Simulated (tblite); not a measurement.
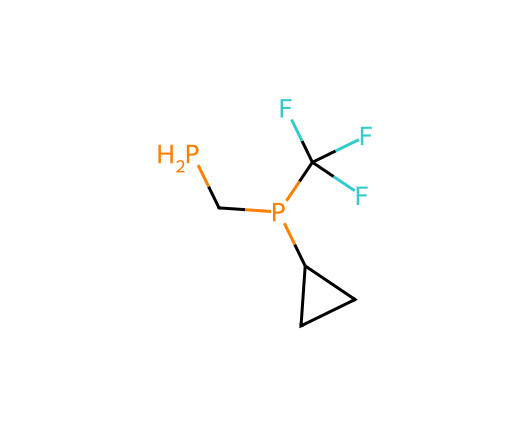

Structural formula above. Computed geometry: GFN2-xTB optimisation. A GFN2-xTB frequency run at this geometry shows a minimum.

Describe the 3D structure.

Formula C₅H₉F₃P₂. Its SMILES string is `FC(F)(F)P(CP)C1CC1`. Independent rings (smallest set): 1 of 3 members. Among its groups: C–F bond. This geometry has C1 symmetry. Coordination, clear cases only: 2 C tetrahedral; 2 P trigonal pyramidal.

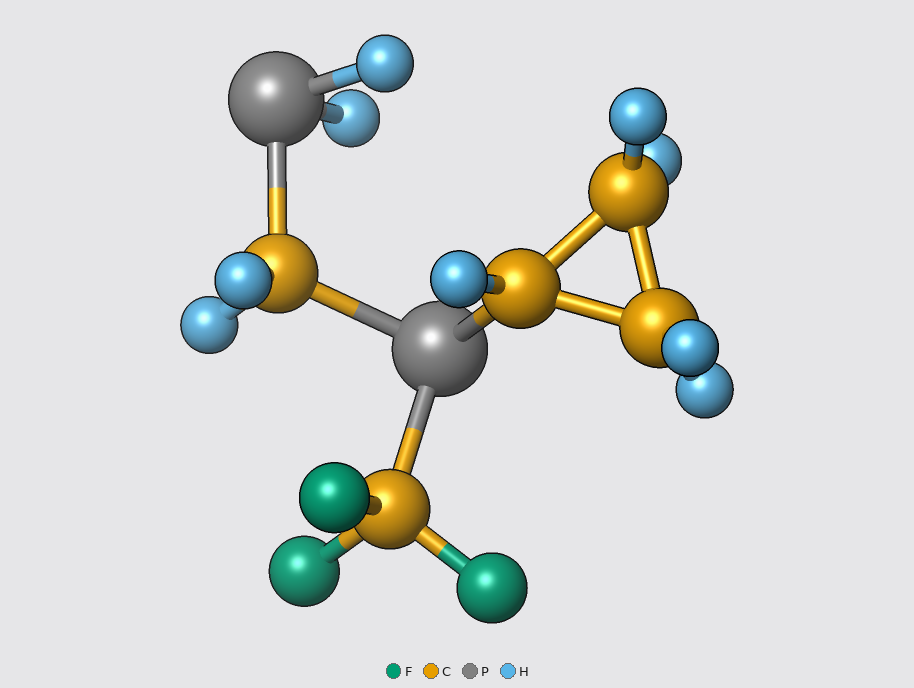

Cost: the GFN2-xTB harmonic vibrations run behind this (19 atoms in its input) took 0.78 s (wall time) on one thread of Intel Xeon 6975P-C, with a peak memory of 0.18 GiB. The host was shared, so the time is rough.
